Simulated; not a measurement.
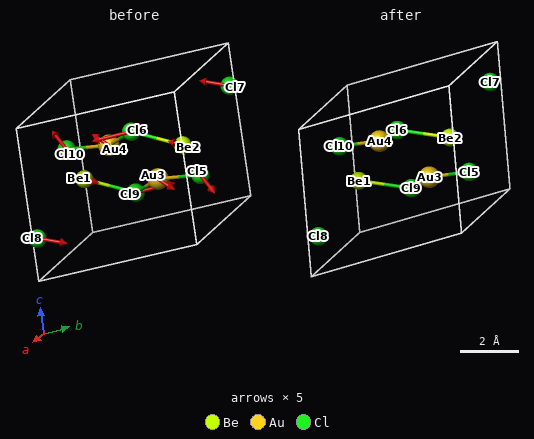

The structure of solid BeAuCl3 (built on the CoNiO3-2 type type) before (left) and after (right) a relaxation, at one scale. The red arrows give the displacements (the part carried along by the change of the cell is left out), 5 times their true length.

A ball-and-stick model of the cell of the calculation, reduced to other axes, seen slightly off an axis. Lengths and directions refer to the drawn axes.

Method: DFT, r2SCAN+rVV10, plane waves, PAW. Settings: plane-wave cutoff 500 eV; k-point mesh 4 × 4 × 4; occupations fermi dirac; smearing width 0.03 eV; no spin polarisation; cell and atoms relaxed; force threshold 0.01 eV/Å; at most 120 steps.

> Summarise the run.

Over 7 accepted moves (9 points after the start) the energy falls by 14.0 meV per atom. Largest force component: 0.22 eV/Å at the start, 0.006 eV/Å at the end. Pressure: 0.25 GPa at the start and −0.01 GPa at the end. The line search rejected the trial step at point 3 of the run, counted from 0. The SCF was repeated once at an unchanged geometry on a basis and grid sized afresh for the cell, which shifted the energy by 0.3 meV per atom at most. The largest moves relative to the cell, 0.29 Å, are those of Cl6 and Cl9. Cl6 goes roughly along [2 −3 0]. Largest moves by element: Cl 0.29 Å, Au 0.15 Å, Be 0.11 Å. The volume changes by −11.1 %, with a 6.667 → 6.561 Å (−1.6 %), b 6.839 → 6.779 Å (−0.9 %), c 6.844 → 6.765 Å (−1.2 %), α 66.3° → 59.6°, β 66.0° → 63.5°, γ 75.8° → 72.2°. Among the contacts that change: Au3–Cl5 2.293 → 2.327 Å, Be1–Cl8 2.043 → 2.055 Å, Be1–Cl7 2.022 → 2.032 Å. Among the angles between lasting bonds that change: Be1–Cl5–Au3 101.0° → 97.3°. The space group stays P-1 (No. 2). Cost: 4.4 min on 4 threads of Arm Neoverse V2, with other jobs on the host, peak memory 2.1 GiB.
